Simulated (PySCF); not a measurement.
## Electronic structure of C₄H₄NO (SMILES [CH2][C@]1(C#N)CO1) (doublet) in real space

The calculation's input:

```
{"job": {"kind": "epr", "basis": "pcH-1"}, "charge": 0, "multiplicity": 2}
C      1.047344    -0.902324     0.410086
C      0.153773     0.052124    -0.189444
C      0.664523     1.392845    -0.328241
N      1.078565     2.453018    -0.426990
C     -1.340701    -0.056614    -0.021247
O     -0.725316    -0.379671    -1.217682
H      1.991478    -0.583717     0.803758
H      0.794951    -1.943998     0.393119
H     -1.925419     0.857611    -0.006963
H     -1.730315    -0.884621     0.561076
```

Launched as:

```sh
OMP_NUM_THREADS=1 python probes_run.py task.json out
```

Geometry: GFN2-xTB.

These are results of UKS B3LYP, pcH-1 on C H N O, non-relativistic, mean-field spin-orbit, GIAO (PySCF 2.14.0, density-fitted response routines), not measurements.

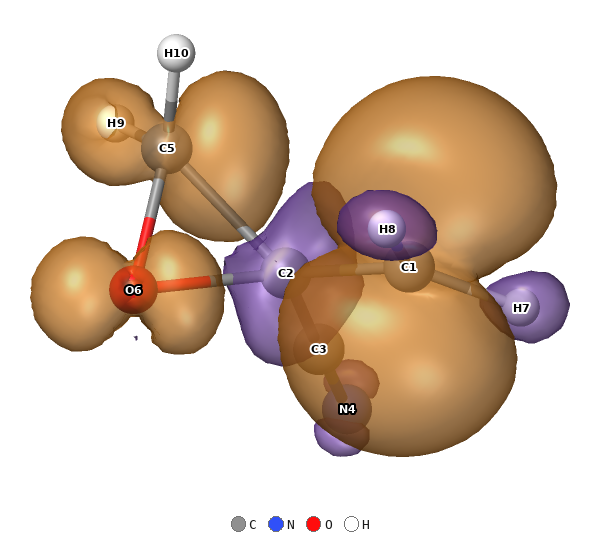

Figure 1. Isosurfaces of the spin density (α minus β) at +0.015 (orange) and −0.015 e/Å³ (purple), seen at an oblique angle.

> Where is the unpaired spin?

The unpaired spin (1 electron) lies mostly on C1 (about 0.7) and C5 (about 0.1), in electrons by Hirshfeld's partition.

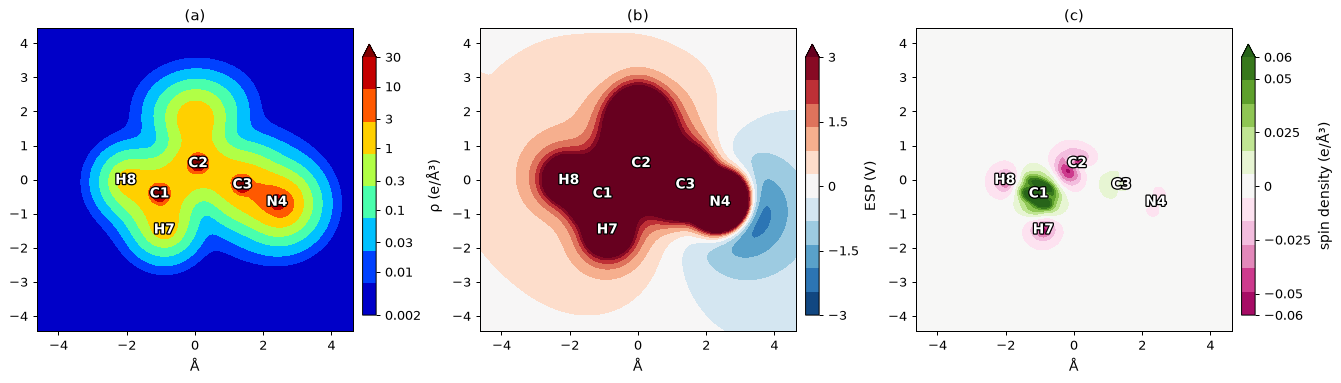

Figure 2. (a) electron density; (b) electrostatic potential; (c) spin density on the plane of atoms C1, C2 and C3.

> Describe what can be read from this map.

The section cuts through C, N and H sites. C–N (1.14 Å): ρ is about 3.6 e/Å³ halfway. C–C (1.44 Å): the density is about 1.9 e/Å³ at the midpoint. C–H (1.07 Å): ρ at the midpoint is about 2.1 e/Å³.

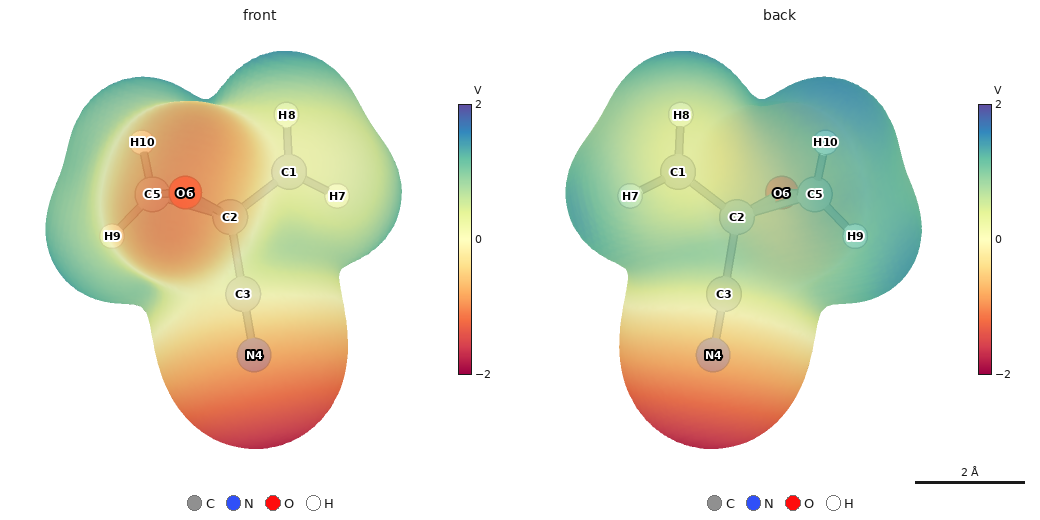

Figure 3. The molecular electrostatic potential painted on the density surface at 0.002 e/bohr³, seen from the front and from behind; red is negative and blue positive.

> Describe the electrostatic potential map.

The most negative region (about −1.7 V) lies over N4, the most positive (about +1.5 V) over H10. N4 is a likely acceptor of a hydrogen bond.

Timing: the PySCF run behind this (10 atoms in its input) needed 21 s of wall time on one thread of Arm Neoverse V2, with a peak memory of 0.67 GiB. The host was shared, so the time is rough.
